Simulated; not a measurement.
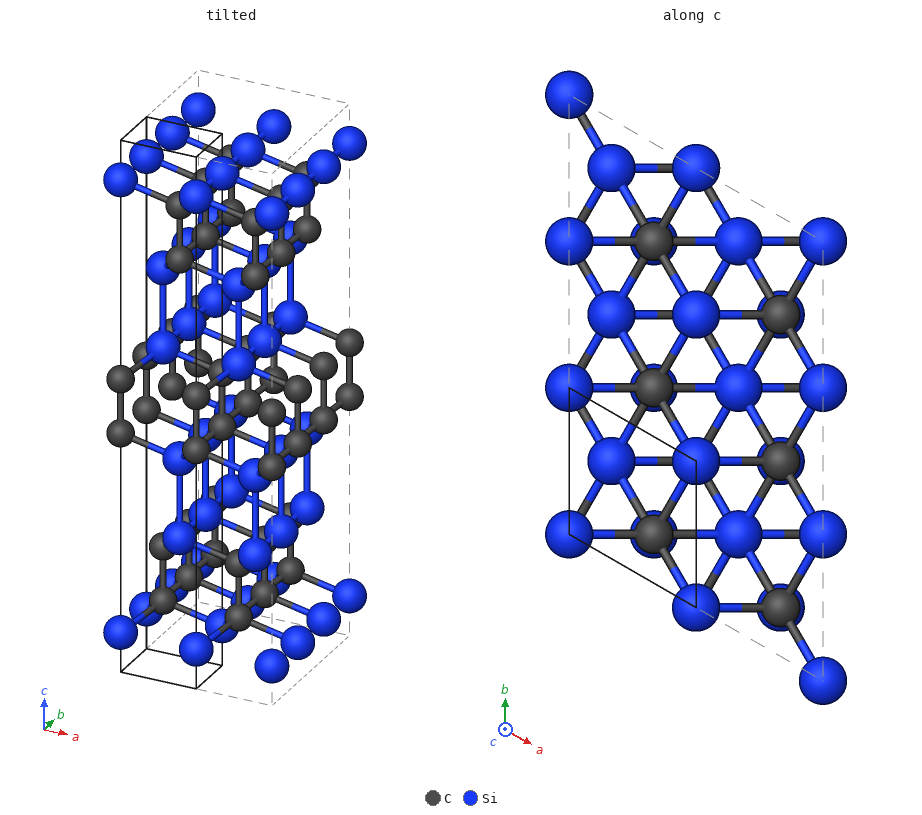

Shown here is a ball-and-stick view of the crystal, taken slightly off an axis and along the c axis. The picture spans 2×3×1 cells, one conventional unit cell being drawn with solid lines.

SiC, space group R-3m (No. 166), a = 3.08 Å, b = 3.08 Å, c = 15.96 Å, α = 90.00°, β = 90.00°, γ = 120.00°.

Computational set-up: difference of finished runs, DFT, PBE, plane waves, PAW, plane waves up to 420 eV.

### Classify it as metallic or gapped, with the value.

A semiconductor at this level, with a gap of 0.49 eV.

Source of the structure: a structure type filled with these elements by a generator (whether the compound takes this form wasn't checked). Earlier steps of the study may have refined or changed the cell and positions. It went into a calculation with the program.
